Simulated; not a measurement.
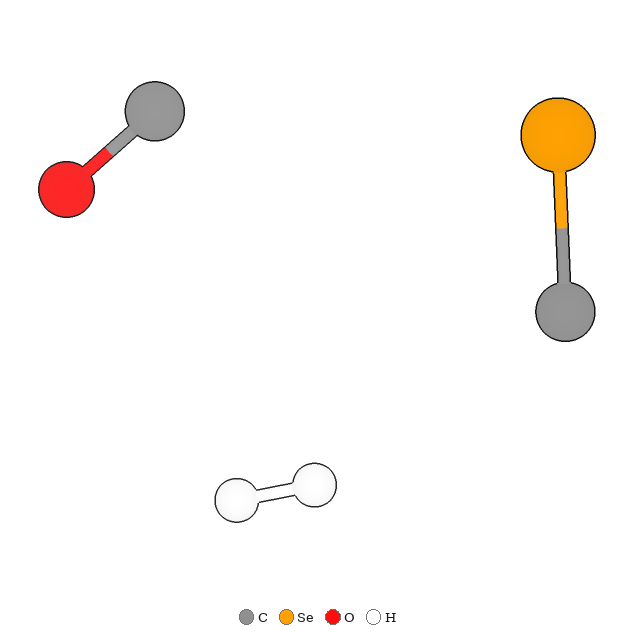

The geometry was computed by an optimisation with PBE0-D4/def2-TZVP. No frequency run is at hand to confirm it as a minimum. Level of theory: RKS PBE0-D4/def2-TZVPP.

What does the calculation give?

The species is C2H2OSe.
- HOMO energy (Kohn–Sham orbital): −8.55 eV
- LUMO energy (Kohn–Sham orbital): −2.52 eV
- HOMO–LUMO gap: 6.03 eV

The PBE0-D4/def2-TZVPP run behind this (6 atoms in its input) took 1.6 s (wall time) on 2 threads of Intel Xeon 6975P-C. The host was shared with other jobs. The program was a development build.
